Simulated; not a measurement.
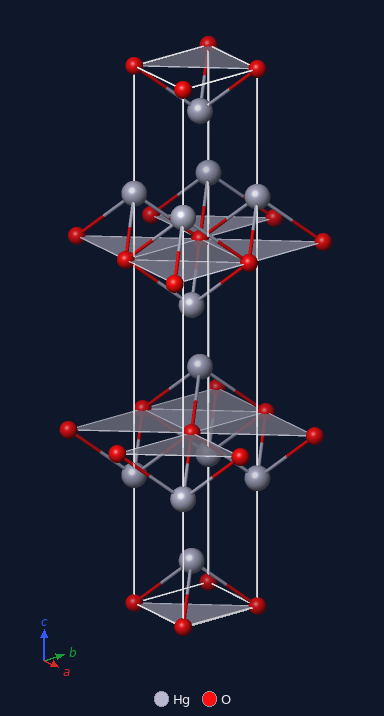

Structure drawing (polyhedral), viewed slightly off an axis. The edges of the conventional unit cell are marked. A few atoms beyond the faces are included. Cell: a = 3.48 Å, b = 3.48 Å, c = 15.43 Å, α = 90.00°, β = 90.00°, γ = 120.00°.

The structure was taken from a structure type filled with these elements by a generator (whether the compound takes this form wasn't checked). Earlier steps of the study may have refined or changed the cell and positions. An electronic-structure calculation with the program was run on it.

Question: Give a description of the structure.

Answer: Chemical formula Hg2O. It belongs to space group R-3m (No. 166) and has a rhombohedral (trigonal R) lattice. One cell contains 6 Hg, 3 O, 9 atoms in all. The Hg atoms are each bonded to three O in a trigonal pyramidal arrangement at about 2.5 Å. Around each O lie six Hg in an octahedral arrangement at about 2.5 Å. The bonds build Hg2O layers parallel to (001).

Electronic-structure method: unnamed code, DFT PBE, scalar-relativistic, plane waves, PAW. Parameters: a basis cut at 420 eV, k-points about 0.12 Å⁻¹ apart, Gaussian smearing of 0.1 eV, no spin polarisation.

Question: Classify it as metallic or gapped, with the value.

Answer: A metal: bands cross the Fermi level.

Question: What does a Bader analysis give?

Answer: Hg +0.47 e; O -0.95 e.

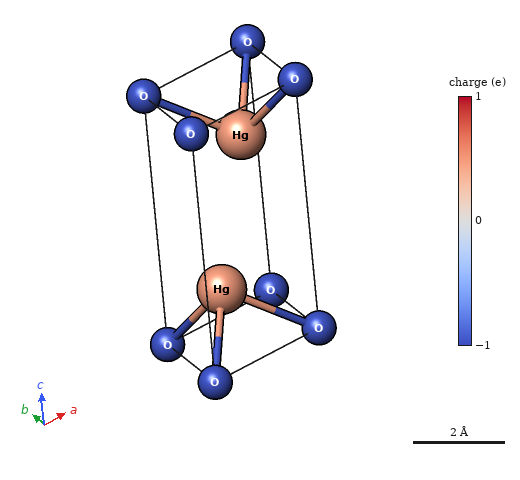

The atoms coloured by those charges. The run's cell of 3 atoms is drawn in a reduced setting, so axes and origin can differ from the first picture.

Question: Is this the optimised geometry for these settings?

Answer: Yes. All forces vanish to within 0.01 eV/Å. The pressure is 0.0 GPa, close to zero.

Time and hardware: the PBE single point behind this (3 atoms in its input) needed 2 min of wall time on one thread of Arm Neoverse V1, with a peak memory of 1.2 GiB. Command: `dft run input.yaml --threads 1 --pin off --max-ram 2048MiB --backend cpu --events-out ev --progress --plain --runs-dir out`. The host was shared, so the time is rough. The program was a development build.
